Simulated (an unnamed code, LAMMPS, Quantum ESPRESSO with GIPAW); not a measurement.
# Si2B2Li12O13: predicting 29Si, 7Li and 11B parameters site by site

The model is a borosilicate glass of 29 atoms, Si2B2Li12O13, relaxed by DFT.

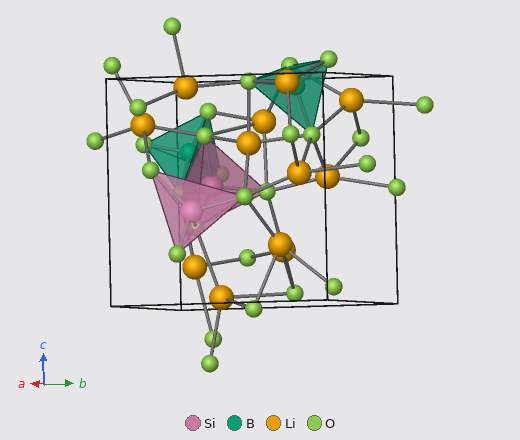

The relaxed model (silicon pink, boron teal, lithium orange, oxygen green). Some periodic images of atoms are drawn too.

```tsv
atom	surroundings	further	mean bond (Å)	bridge angle (°)
Si1	Q2	next 1 B, 1 Si	1.649	126
Si2	Q2	next 1 B, 1 Si	1.643	114
B3	B[4]	-	1.503	-
B4	B[4]	next 2 Si	1.508	123
Li5	Li[3]	-	2.025	-
Li6	Li[4]	-	1.852	-
Li7	Li[4]	-	1.967	-
Li8	Li[4]	-	2.046	-
Li9	Li[3]	-	1.914	-
Li10	Li[3]	-	1.924	-
Li11	Li[5]	-	2.112	-
Li12	Li[4]	-	2.068	-
Li13	Li[4]	-	1.971	-
Li14	Li[4]	-	2.041	-
Li15	Li[3]	-	1.890	-
Li16	Li[4]	-	2.059	-
```

Q: Estimate the NMR parameters of these atoms (PBEsol; GIPAW shieldings, PAW field gradients).

σ_iso is given with the printed shape term taken off. C_Q is for 7Li and 11B.

```tsv
atom	σ_iso (ppm)	span (ppm)	C_Q (MHz)	η_Q
Si1	390.5	79.3	-	-
Si2	389.4	68.2	-	-
B3	80.4	10.3	-0.57	0.75
B4	82.5	25.5	1.19	0.94
Li5	79.66	13.5	-0.410	0.11
Li6	77.98	10.7	0.175	0.53
Li7	78.48	12.6	0.273	0.67
Li8	79.73	13.3	-0.269	0.57
Li9	78.52	15.5	-0.428	0.63
Li10	80.08	14.0	-0.404	0.38
Li11	79.22	11.4	-0.153	0.60
Li12	79.75	9.8	-0.228	0.74
Li13	80.11	10.7	-0.241	0.42
Li14	80.41	8.6	-0.173	0.39
Li15	79.31	15.0	-0.432	0.59
Li16	79.72	15.1	0.217	0.41
```

The 7Li classes overlap, and bond length explains only part of their spread (correlation with the shift (read from the shieldings) -0.52 over 12 atoms). Over the 7 sites of class Li[4], σ_iso rises with the mean bond length, by 0.089 ppm for each 0.01 Å (correlation +0.78; few points, so a rough guide). A cell this small, quenched at 50 K/ps, samples local units but gives no reliable shares of them. Strain and the lack of motion tend to raise the couplings of tetrahedral and modifier sites above measured ones. Four-coordinate boron with a non-bridging oxygen, which this model holds, is rare in real glasses and comes from the quench potential. The cell's shape was held, which leaves principal stresses that differ by up to 9.7 GPa. The response used a single k-point, (¼, ¼, ¼). In tests on three oxide cells of about 25 atoms that left errors of 1 to 3.5 ppm on Si and Al, under 1 ppm on B, Li and H and 5 to 12 ppm on O (r.m.s., against a shifted 2×2×2 mesh); other nuclei were not tested. Spans missed by up to 10 ppm on Si and Al and by tens of ppm on O, so none are given for anions.

Figure made from data computed with the unnamed code and Quantum ESPRESSO with GIPAW.

Measured cost of this study's runs, whether or not they are used above (PBEsol, Li12Si2B2O13, 29 atoms, k-mesh 1×1×1, cutoff 50 Ry), all on 4 MPI ranks of Arm Neoverse V1, shared host:

| program | run | wall time |
| --- | --- | --- |
| Quantum ESPRESSO's pw.x | SCF | 47 s |
| Quantum ESPRESSO's gipaw.x | NMR shieldings | 6.3 min |

Each time is that of one step. Some steps read the files of earlier runs, which need not all be listed here.

[Logs are printed without paths, hosts, clocks, repeated set-up lines and the standing remarks that a program may print on its own settings, such as how far it seeks lower states.]

[Hosts, paths, dates, database ids (printed as entryN), source tags and the programs' standing remarks are cut or masked in the printed files.]

[Where a shifted k mesh is named, it is that of the shielding runs; field gradients and relaxations by the unnamed code can have run on the unshifted mesh.]

[This study's Quantum ESPRESSO runs used a patched development version (8.0dev).]
